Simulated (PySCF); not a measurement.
Single-point calculation of RaHO₂ (charge −1)

- system: RaHO₂ (Ra(O)(OH)-), charge −1
- method: RKS PBE0, Ra CRENBL with ECP78, O def2-SVP, H def2-SVP; non-relativistic Hamiltonian with a scalar-relativistic core potential; density fitting (PySCF 2.14.0)

It belongs to a series of runs on one base structure; here: finer grid at the relaxed geometry.

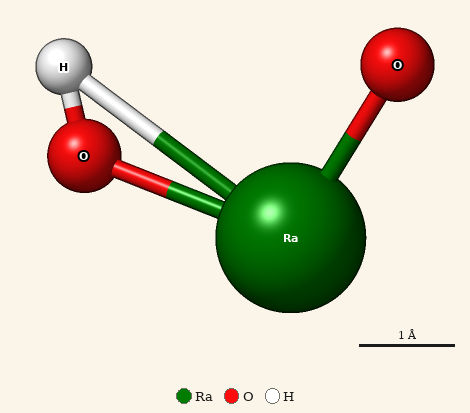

*The structure (ball-and-stick view, seen at a tilt). Sticks mark near contacts.*

## Results in brief

- outcome: converged
- total energy: −174.855403 hartree
- HOMO: 0.19 eV
- LUMO: 2.11 eV
- largest force (length of the vector): 0.024 eV/Å
- hardware: 2 threads of Intel Xeon (Granite Rapids), 64 GiB of memory available, shared host
- wall time: 5.6 s (CPU time 11 s)
- peak memory: 0.66 GiB

The highest filled orbital lies above zero: either the extra electron isn't bound at this level, or the self-interaction error of the functional lifts the level.

## Input
```python
mol = gto.M(atom='''
Ra    -0.05278    -0.04480    -0.56384
O      1.33371     0.03637     1.16815
O     -2.29761     0.02083     0.45693
H     -2.43799     0.07679     1.40862''',
    basis={'Ra': 'CRENBL', 'O': 'def2-SVP', 'H': 'def2-SVP'},
    ecp={'Ra': 'CRENBL'},
    charge=-1, spin=0)
mf = dft.RKS(mol, xc='PBE0')
mf.grids.atom_grid = (75, 302)  # f atoms: at least (60, 302), unpruned
mf = mf.density_fit()  # Ra AutoAux, O def2-universal-JKFIT, H def2-universal-JKFIT
mf.conv_tol = 1e-09; mf.max_cycle = 55
mf.kernel(dm0)
```

The script is an equivalent of the set-up of the self-consistent field. The run itself was carried out by a driver, which started from the orbitals of the step before it where there was one and computed the further properties.

Launched with:
```bash
OMP_NUM_THREADS=2 python <driver script>
```

## Log
```
init E= -174.855402961071
  HOMO = 0.0070633756564736  LUMO = 0.0773981290358997  gap/eV = 1.91391
cycle= 1 E= -174.855403359592  delta_E= -3.99e-07  |g|= 0.000171  |ddm|= 0.00147
  HOMO = 0.00699985630695441  LUMO = 0.0773904369366979  gap/eV = 1.91543
cycle= 2 E= -174.855403238968  delta_E= 1.21e-07  |g|= 0.000726  |ddm|= 0.00116
  HOMO = 0.00705422627365534  LUMO = 0.0773946145900752  gap/eV = 1.91406
cycle= 3 E= -174.855403367654  delta_E= -1.29e-07  |g|= 3.84e-05  |ddm|= 0.00097
  HOMO = 0.00705241619483166  LUMO = 0.0773948012752663  gap/eV = 1.91411
cycle= 4 E= -174.855403367823  delta_E= -1.7e-10  |g|= 3.72e-05  |ddm|= 0.00013
  HOMO = 0.00705327223139468  LUMO = 0.0773948286153104  gap/eV = 1.91409
cycle= 5 E= -174.85540336815  delta_E= -3.27e-10  |g|= 6.04e-06  |ddm|= 8.25e-05
  HOMO = 0.00705314116203299  LUMO = 0.0773946604854739  gap/eV = 1.91409
Extra cycle  E= -174.855403368158  delta_E= -8.16e-12  |g|= 9.88e-06  |ddm|= 3.25e-05
converged SCF energy = -174.855403368158
```

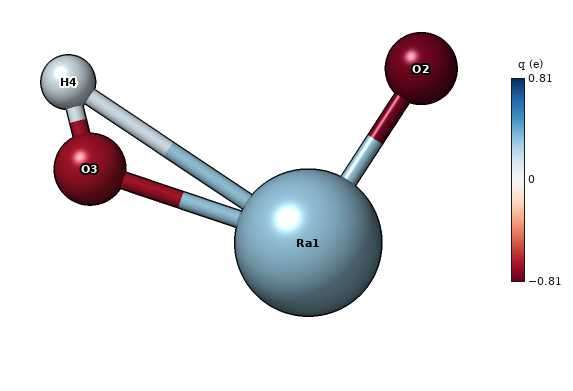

*Mulliken charges, as the colour of each atom (ball-and-stick view, seen on its broad side; atoms are numbered from 1 in the order of the input).*

By element: Ra +0.31, O −0.77 to −0.67 and H +0.13 e.
